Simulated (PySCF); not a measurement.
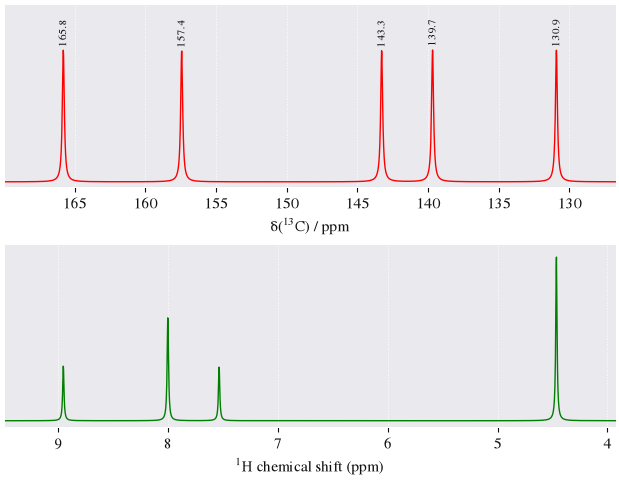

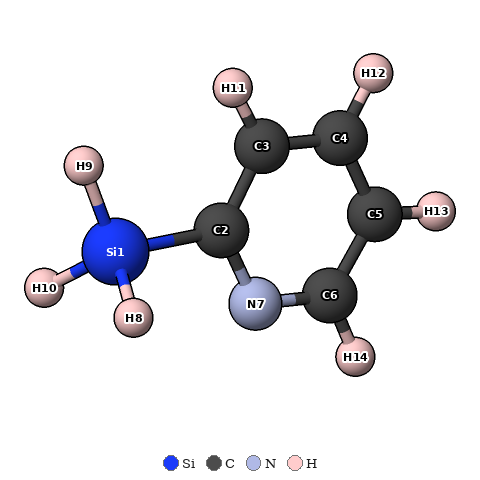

Spectrum and numbered structure of C₅H₇NSi, SMILES [SiH3]c1ccccn1. GIAO shifts, PBE0/pcSseg-1 (IEF-PCM acetone) with PySCF, at a PBE0-D3(BJ)/def2-SVP geometry (no frequency check), against TMS for ¹³C and TMS for ¹H computed at the same level. fully decoupled, line heights follow the number of nuclei, widths are arbitrary (no quadrupolar broadening); values of one conformer, averaged over methyl-type rotors and exact or near symmetry.

### Which ¹³C nuclei are the least shielded, and which the most?

Least shielded: C2 at 165.8 ppm. Most shielded: C5 at 130.9 ppm.

### Which ¹H nuclei are the least shielded, and which the most?

Least shielded: H14 at 8.95 ppm. Most shielded: H8, H9 and H10 at 4.46 ppm.

The PBE0/pcSseg-1 NMR shielding run behind this (14 atoms in its input) took 34 s (wall time) on one thread of Arm Neoverse N1, with a peak memory of 0.86 GiB. The host was shared with other jobs.
